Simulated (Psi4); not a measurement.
# UB2PLYP/aug-cc-pVDZ (density fitting for correlation) run of SiCNF2 (SMILES N#C[Si](F)F)

Aim: the vertical ionisation energy of SiCNF2 at UB2PLYP/aug-cc-pVDZ (density fitting for correlation), from 2 runs. 

Program for the calculation: Psi4 1.11.

2 further runs of the same task are left out: 2 that didn't finish.

**1. The system as given**

The species is SiCNF2 (5 atoms), meant as a doublet with charge 0. SMILES: `N#C[Si](F)F`. The shape is that of a PBE0-D4/def2-TZVP optimisation.

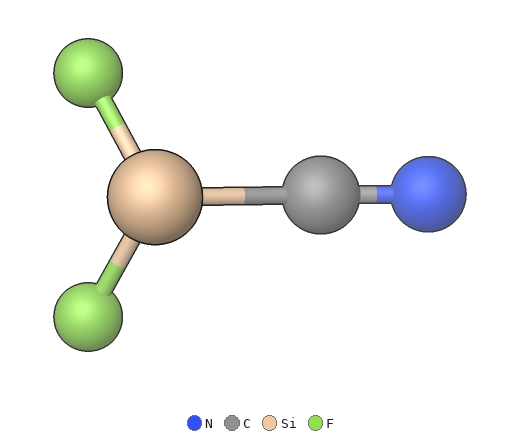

The structure, seen from a chosen angle (nitrogen blue, carbon grey, silicon light orange, fluorine green).

**2. The energy at UB2PLYP/aug-cc-pVDZ (density fitting for correlation)**

job.in reads:

```
memory 1600 mb

molecule {
  0 2
  N      1.426100    -1.103800     1.364300
  C      0.743000    -0.566400     0.607500
  Si    -0.192800     0.214100    -0.773500
  F     -1.655600    -0.382400    -0.757500
  F     -0.270900     1.764900    -0.482300
  units angstrom
  symmetry c1
  no_reorient
  no_com
}

set reference uks
set puream true
set e_convergence 1e-09
set d_convergence 1e-08
set scf_type pk
set dft_radial_points 99
set dft_spherical_points 590
set num_frozen_docc 9
set maxiter 200

energy_value, wavefunction = energy('b2plyp/aug-cc-pVDZ', return_wfn=True)
print_variables()
```

Launch:

```bash
$ psi4 -n 1 job.in job.out
```

job.out:

```text
Psi4 1.11 release

   => Loading Basis Set <=

    Name: AUG-CC-PVDZ
    Role: ORBITAL
    Keyword: BASIS

         ---------------------------------------------------------
                                   SCF
                              UKS Reference
                        1 Threads,   1525 MiB Core
         ---------------------------------------------------------

  ==> Geometry <==

    Molecular point group: c1
    Full point group: C1

    Geometry (in Angstrom), charge = 0, multiplicity = 2:

       Center              X                  Y                   Z               Mass
    ------------   -----------------  -----------------  -----------------  -----------------
         N            1.426100000000    -1.103800000000     1.364300000000    14.003074004430
         C            0.743000000000    -0.566400000000     0.607500000000    12.000000000000
         SI          -0.192800000000     0.214100000000    -0.773500000000    27.976926534650
         F           -1.655600000000    -0.382400000000    -0.757500000000    18.998403162730
         F           -0.270900000000     1.764900000000    -0.482300000000    18.998403162730

  Running in c1 symmetry.

  Rotational constants: A =      0.23988  B =      0.09712  C =      0.07369 [cm^-1]
  Rotational constants: A =   7191.52325  B =   2911.58487  C =   2209.04126 [MHz]
  Nuclear repulsion =  200.026103011271260

  Charge       = 0
  Multiplicity = 2
  Electrons    = 45
  Nalpha       = 23
  Nbeta        = 22

  ==> Algorithm <==

  SCF Algorithm Type is PK.
  DIIS enabled.
  MOM disabled.
  Fractional occupation disabled.
  Guess Type is SAD.
  Energy threshold   = 1.00e-09
  Density threshold  = 1.00e-08
  Integral threshold = 1.00e-12

  ==> Primary Basis <==

  Basis Set: AUG-CC-PVDZ
    Blend: AUG-CC-PVDZ
    Number of shells: 47
    Number of basis functions: 119
    Number of Cartesian functions: 129
    Spherical Harmonics?: true
    Max angular momentum: 2

  ==> DFT Potential <==

   => LibXC <=

    Version 7.1.2

   => Composite Functional: B2PLYP <=

    B2PLYP Double Hybrid Exchange-Correlation Functional

    Deriv               =              1
    GGA                 =           TRUE
    Meta                =          FALSE

    Exchange Hybrid     =           TRUE
    MP2 Hybrid          =           TRUE

   => Exchange Functionals <=

    0.4700     XC_GGA_X_B88

   => Exact (HF) Exchange <=

    0.5300               HF

   => Correlation Functionals <=

    0.7300     XC_GGA_C_LYP

   => MP2 Correlation <=

    0.2700       MP2

   => LibXC Density Thresholds  <==

    XC_GGA_C_LYP:  1.00E-14
    XC_GGA_X_B88:  1.00E-15

   => Molecular Quadrature <=

    Radial Scheme          =       TREUTLER
    Pruning Scheme         =           NONE
    Nuclear Scheme         =       TREUTLER

    Blocking Scheme        =         OCTREE
    BS radius alpha        =              1
    Pruning alpha          =              1
    Radial Points          =             99
    Spherical Points       =            590
    Total Points           =         284142
    Total Blocks           =           2130
    Max Points             =            256
    Max Functions          =            119
    Weights Tolerance      =       1.00E-15

  ==> Integral Setup <==

  Using in-core PK algorithm.
   Calculation information:
      Number of atoms:                   5
      Number of AO shells:              47
      Number of primitives:            153
      Number of atomic orbitals:       129
      Number of basis functions:       119

      Integral cutoff                 1.00e-12
      Number of threads:                 1

  Performing in-core PK
  Using 50986740 doubles for integral storage.
  We computed 611574 shell quartets total.
  Whereas there are 636756 unique shell quartets.

  ==> DiskJK: Disk-Based J/K Matrices <==

    J tasked:                  Yes
    K tasked:                  Yes
    wK tasked:                  No
    Memory [MiB]:             1029
    Schwarz Cutoff:          1E-12

  Cached 12.5% of DFT collocation blocks in 0.104 [GiB].

  Minimum eigenvalue in the overlap matrix is 3.5970546900E-04.
  Reciprocal condition number of the overlap matrix is 5.2835219105E-05.
    Using symmetric orthogonalization.

  ==> Pre-Iterations <==

  SCF Guess: Superposition of Atomic Densities via on-the-fly atomic UHF (no occupation information).

   -------------------------
    Irrep   Nso     Nmo
   -------------------------
     A        119     119
   -------------------------
    Total     119     119
   -------------------------

  ==> Iterations <==

                        Total Energy        Delta E     RMS |[F,P]|

   @UKS iter SAD:  -580.52618274954671   -5.80526e+02   0.00000e+00
   @UKS iter   1:  -581.31231407213716   -7.86131e-01   5.58576e-03 ADIIS/DIIS
   @UKS iter   2:  -581.22271228527859    8.96018e-02   6.95095e-03 ADIIS/DIIS
   @UKS iter   3:  -581.52084217113679   -2.98130e-01   1.37079e-03 ADIIS/DIIS
   @UKS iter   4:  -581.53296652026495   -1.21243e-02   5.13755e-04 ADIIS/DIIS
   @UKS iter   5:  -581.53508990347143   -2.12338e-03   1.21593e-04 ADIIS/DIIS
   @UKS iter   6:  -581.53526305842729   -1.73155e-04   4.64567e-05 DIIS
   @UKS iter   7:  -581.53530081129486   -3.77529e-05   1.11136e-05 DIIS
   @UKS iter   8:  -581.53530480125062   -3.98996e-06   3.87440e-06 DIIS
   @UKS iter   9:  -581.53530528050760   -4.79257e-07   1.22322e-06 DIIS
   @UKS iter  10:  -581.53530533579908   -5.52915e-08   5.97173e-07 DIIS
   @UKS iter  11:  -581.53530535628431   -2.04852e-08   3.68174e-07 DIIS
   @UKS iter  12:  -581.53530536822370   -1.19394e-08   1.99106e-07 DIIS
   @UKS iter  13:  -581.53530537208314   -3.85944e-09   1.04026e-07 DIIS
   @UKS iter  14:  -581.53530537290976   -8.26617e-10   6.62774e-08 DIIS
   @UKS iter  15:  -581.53530537305653   -1.46770e-10   2.71254e-08 DIIS
   @UKS iter  16:  -581.53530537307404   -1.75078e-11   1.39859e-08 DIIS
   @UKS iter  17:  -581.53530537307677   -2.72848e-12   6.67253e-09 DIIS
  Energy and wave function converged.

  ==> Post-Iterations <==

   Electrons on quadrature grid:
      Nalpha   =   22.9999978446 ; deviation = -2.155e-06
      Nbeta    =   21.9999979294 ; deviation = -2.071e-06
      Ntotal   =   44.9999957741 ; deviation = -4.226e-06

   @Spin Contamination Metric:   2.719334491E-03
   @S^2 Expected:                7.500000000E-01
   @S^2 Observed:                7.527193345E-01
   @S   Expected:                5.000000000E-01
   @S   Observed:                5.000000000E-01

    Orbital Energies [Eh]
    ---------------------

    Alpha Occupied:

       1A    -67.410538     2A    -25.425086     3A    -25.425082
       4A    -14.904403     5A    -10.685389     6A     -5.787895
       7A     -4.043945     8A     -4.041378     9A     -4.039904
      10A     -1.428928    11A     -1.410085    12A     -1.078104
      13A     -0.744199    14A     -0.650057    15A     -0.640476
      16A     -0.608717    17A     -0.578580    18A     -0.574142
      19A     -0.561038    20A     -0.483809    21A     -0.444744
      22A     -0.438571    23A     -0.343412

    Alpha Virtual:

      24A     -0.009300    25A     -0.008623    26A      0.027261
      27A      0.034022    28A      0.043003    29A      0.045634
      30A      0.086331    31A      0.101458    32A      0.102691
      33A      0.124446    34A      0.130410    35A      0.146010
      36A      0.161543    37A      0.165846    38A      0.189197
      39A      0.195427    40A      0.204179    41A      0.204489
      42A      0.245524    43A      0.248715    44A      0.262877
      45A      0.269962    46A      0.276274    47A      0.288008
      48A      0.294936    49A      0.324125    50A      0.335825
      51A      0.342596    52A      0.381840    53A      0.412617
      54A      0.422896    55A      0.452788    56A      0.477047
      57A      0.481523    58A      0.490705    59A      0.572590
      60A      0.595160    61A      0.601452    62A      0.642697
      63A      0.656620    64A      0.677708    65A      0.688985
      66A      0.732471    67A      0.762522    68A      0.774794
      69A      0.855147    70A      0.880666    71A      0.892125
      72A      0.894095    73A      0.930456    74A      0.965024
      75A      0.983505    76A      1.118041    77A      1.212113
      78A      1.236793    79A      1.259398    80A      1.330194
      81A      1.368275    82A      1.369427    83A      1.393127
      84A      1.394653    85A      1.403410    86A      1.451240
      87A      1.470736    88A      1.491214    89A      1.503227
      90A      1.507974    91A      1.537404    92A      1.548117
      93A      1.630188    94A      1.637685    95A      1.763625
      96A      1.816811    97A      1.820260    98A      1.886615
      99A      2.033198   100A      2.033571   101A      2.290566
     102A      2.406429   103A      2.406799   104A      2.642322
     105A      2.664727   106A      2.831695   107A      2.912295
     108A      2.943498   109A      3.212809   110A      4.570567
     111A      4.580998   112A      4.583771   113A      4.628070
     114A      4.694299   115A      4.720858   116A      4.734040
     117A      4.741078   118A      4.778544   119A      4.780466

    Beta Occupied:

       1A    -67.405726     2A    -25.422019     3A    -25.422013
       4A    -14.902929     5A    -10.683273     6A     -5.780638
       7A     -4.038031     8A     -4.036637     9A     -4.030673
      10A     -1.420949    11A     -1.402059    12A     -1.073817
      13A     -0.726494    14A     -0.639523    15A     -0.629776
      16A     -0.592055    17A     -0.568438    18A     -0.566996
      19A     -0.558022    20A     -0.476354    21A     -0.436941
      22A     -0.435686

    Beta Virtual:

      23A     -0.099310    24A     -0.000251    25A      0.004150
      26A      0.031156    27A      0.037010    28A      0.043578
      29A      0.056093    30A      0.091896    31A      0.101364
      32A      0.102603    33A      0.139103    34A      0.139645
      35A      0.155686    36A      0.171310    37A      0.174285
      38A      0.192461    39A      0.200968    40A      0.204466
      41A      0.205552    42A      0.250469    43A      0.252550
      44A      0.264335    45A      0.272895    46A      0.278869
      47A      0.290622    48A      0.295139    49A      0.327614
      50A      0.341858    51A      0.347316    52A      0.392593
      53A      0.417830    54A      0.425803    55A      0.456524
      56A      0.479888    57A      0.489291    58A      0.495334
      59A      0.587709    60A      0.609488    61A      0.625700
      62A      0.647195    63A      0.665823    64A      0.678722
      65A      0.697927    66A      0.739430    67A      0.765210
      68A      0.782282    69A      0.867228    70A      0.883515
      71A      0.894141    72A      0.902664    73A      0.936676
      74A      0.969309    75A      0.988608    76A      1.122079
      77A      1.212575    78A      1.242290    79A      1.263801
      80A      1.331567    81A      1.370256    82A      1.371475
      83A      1.396325    84A      1.398831    85A      1.407606
      86A      1.455377    87A      1.471867    88A      1.495077
      89A      1.507022    90A      1.512210    91A      1.539169
      92A      1.550802    93A      1.632511    94A      1.641772
      95A      1.769608    96A      1.824167    97A      1.825558
      98A      1.892366    99A      2.035619   100A      2.036029
     101A      2.292967   102A      2.409823   103A      2.410350
     104A      2.645569   105A      2.668990   106A      2.835732
     107A      2.917419   108A      2.949522   109A      3.214726
     110A      4.576465   111A      4.583561   112A      4.589321
     113A      4.632224   114A      4.702413   115A      4.724939
     116A      4.736379   117A      4.745277   118A      4.782996
     119A      4.785455

    Final Occupation by Irrep:
              A
    DOCC [    22 ]
    SOCC [     1 ]
    NA   [    23 ]
    NB   [    22 ]

  @UKS Final Energy:  -581.53530537307677

   => Energetics <=

    Nuclear Repulsion Energy =            200.0261030112712604
    One-Electron Energy =               -1201.5395204179690154
    Two-Electron Energy =                 445.8802018453319533
    DFT Exchange-Correlation Energy =     -25.9020898117109830
    Empirical Dispersion Energy =           0.0000000000000000
    VV10 Nonlocal Energy =                  0.0000000000000000
    Total Energy =                       -581.5353053730767670

  UHF NO Occupations:
  HONO-2 :   21  A 1.9997951
  HONO-1 :   22  A 1.9990735
  HONO-0 :   23  A 1.0000000
  LUNO+0 :   24  A 0.0009265
  LUNO+1 :   25  A 0.0002049
  LUNO+2 :   26  A 0.0000907
  LUNO+3 :   27  A 0.0000682

Computation Completed

Properties will be evaluated at   0.000000,   0.000000,   0.000000 [a0]

Properties computed using the SCF density matrix

 Multipole Moments:

 ------------------------------------------------------------------------------------
     Multipole            Electronic (a.u.)      Nuclear  (a.u.)        Total (a.u.)
 ------------------------------------------------------------------------------------

 L = 1.  Multiply by 2.5417464519 to convert [e a0] to [Debye]
 Dipole X            :         10.3926177          -10.5767971           -0.1841794
 Dipole Y            :         -7.9175554            8.1539793            0.2364238
 Dipole Z            :         15.6963711          -16.6146611           -0.9182900
 Magnitude           :                                                    0.9659579

 ------------------------------------------------------------------------------------

	total time  =         85 seconds =       1.42 minutes

   => Loading Basis Set <=

    Name: (AUG-CC-PVDZ AUX)
    Role: RIFIT
    Keyword: DF_BASIS_MP2

	 --------------------------------------------------------
	                          DF-MP2
	      2nd-Order Density-Fitted Moller-Plesset Theory
	              UMP2 Wavefunction,   1 Threads

	 --------------------------------------------------------

	 --------------------------------------------------------
	                 NBF =   119, NAUX =   380
	 --------------------------------------------------------
	   CLASS    FOCC     OCC    AOCC    AVIR     VIR    FVIR
	   ALPHA       9      23      14      96      96       0
	    BETA       9      22      13      97      97       0
	 --------------------------------------------------------

	-----------------------------------------------------------
	 ==================> DF-MP2 Energies <====================
	-----------------------------------------------------------
	 Reference Energy          =    -581.5353053730767670 [Eh]
	 Singles Energy            =      -0.0000000000000000 [Eh]
	 Same-Spin Energy          =      -0.2602317486274009 [Eh]
	 Opposite-Spin Energy      =      -0.6809783590771438 [Eh]
	 Correlation Energy        =      -0.9412101077045447 [Eh]
	 Total Energy              =    -582.4765154807813587 [Eh]
	-----------------------------------------------------------
	 ================> DF-SCS-MP2 Energies <==================
	-----------------------------------------------------------
	 SCS Same-Spin Scale       =       0.3333333333333333 [-]
	 SCS Opposite-Spin Scale   =       1.2000000000000000 [-]
	 SCS Same-Spin Energy      =      -0.0867439162091336 [Eh]
	 SCS Opposite-Spin Energy  =      -0.8171740308925725 [Eh]
	 SCS Correlation Energy    =      -0.9039179471017060 [Eh]
	 SCS Total Energy          =    -582.4392233201784848 [Eh]
	-----------------------------------------------------------

    B2PLYP Energy Summary
    ---------------------
    DFT Reference Energy                  =  -581.5353053730767670
    Scaled MP2 Correlation                =    -0.2541267290802271
    @Final double-hybrid DFT total energy =  -581.7894321021569795

	total time  =          1 seconds =       0.02 minutes

  Variable Map:
  ----------------------------------------------------------------------------
  "B2PLYP DOUBLE-HYBRID CORRECTION ENERGY" =>      -0.254126729080
  "B2PLYP TOTAL ENERGY"                    =>    -581.789432102157
  "CURRENT ENERGY"                         =>    -581.789432102157
  "CURRENT REFERENCE ENERGY"               =>    -581.535305373077
  "DD SOLVATION ENERGY"                    =>       0.000000000000
  "DFT FUNCTIONAL TOTAL ENERGY"            =>    -581.535305373077
  "DFT TOTAL ENERGY"                       =>    -581.789432102157
  "DFT VV10 ENERGY"                        =>       0.000000000000
  "DFT XC ENERGY"                          =>     -25.902089811711
  "DOUBLE-HYBRID CORRECTION ENERGY"        =>      -0.254126729080
  "GRID ELECTRONS ALPHA"                   =>      22.999997844646
  "GRID ELECTRONS BETA"                    =>      21.999997929430
  "GRID ELECTRONS TOTAL"                   =>      44.999995774076
  "NUCLEAR REPULSION ENERGY"               =>     200.026103011271
  "ONE-ELECTRON ENERGY"                    =>   -1201.539520417969
  "PCM POLARIZATION ENERGY"                =>       0.000000000000
  "PE ENERGY"                              =>       0.000000000000
  "SCF ITERATION ENERGY"                   =>    -581.535305373077
  "SCF ITERATIONS"                         =>      17.000000000000
  "SCF TOTAL ENERGY"                       =>    -581.535305373077
  "TWO-ELECTRON ENERGY"                    =>     445.880201845332
  "XC GRID RADIAL POINTS"                  =>      99.000000000000
  "XC GRID SPHERICAL POINTS"               =>     590.000000000000
  "XC GRID TOTAL POINTS"                   =>  284142.000000000000

  Array Variable Map:
  ----------------------------------------------------------------------------
  "CURRENT DIPOLE"                         =>      -0.184179381817 ... -0.918289958516 1 by 3
  "SCF DIPOLE"                             =>      -0.184179381817 ... -0.918289958516 1 by 3
  "SCF TOTAL ENERGIES"                     =>    -580.526182749547 ... -581.535305373077 1 by 18

    Psi4 run time: 0:01:25.80
```

Wall time 88 s (1 thread of Intel Xeon Platinum 8175M at 2.50GHz (Skylake/Cascade Lake), shared host); peak memory 0.79 GiB.

[end of part 1 of 2]
